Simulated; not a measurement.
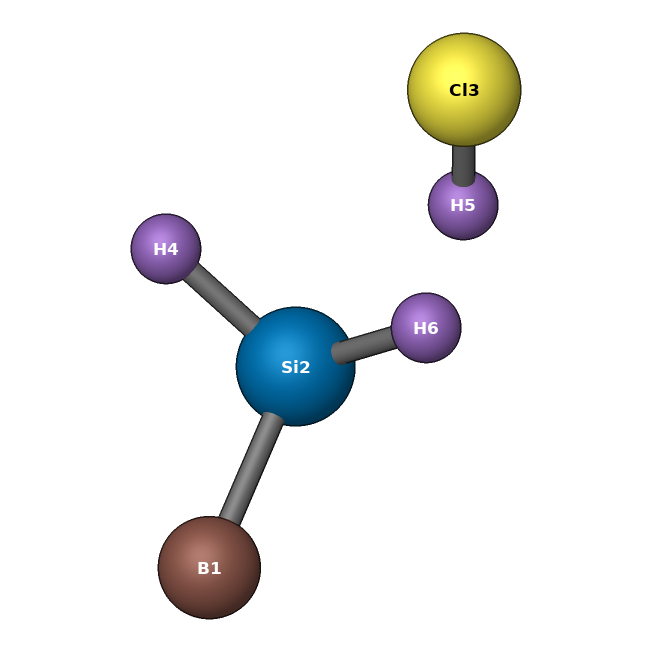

The questions are on Mulliken charges. Charge 0, doublet. Computed geometry: PBE0-D4/def2-TZVP optimisation. No frequency run is at hand to confirm it as a minimum. Method: UKS PBE0-D4/def2-TZVP.

Which atom carries the highest charge (most positive or least negative)?

H5 (0.26 e).

And the lowest?

Cl3 (−0.22 e).

Give the Mulliken charges atom by atom.

| atom | value (e) |
| --- | --- |
| B1 | 0.06 |
| Si2 | −0.13 |
| Cl3 | −0.22 |
| H4 | 0.02 |
| H5 | 0.26 |
| H6 | 0.02 |

Mulliken values depend strongly on the basis set and can even reverse the polarity of a bond.

Run time: the PBE0-D4/def2-TZVP run behind this (6 atoms in its input) took 59 s on 2 threads of Intel Xeon Platinum 8488C. The host was shared, and the program was a development build.
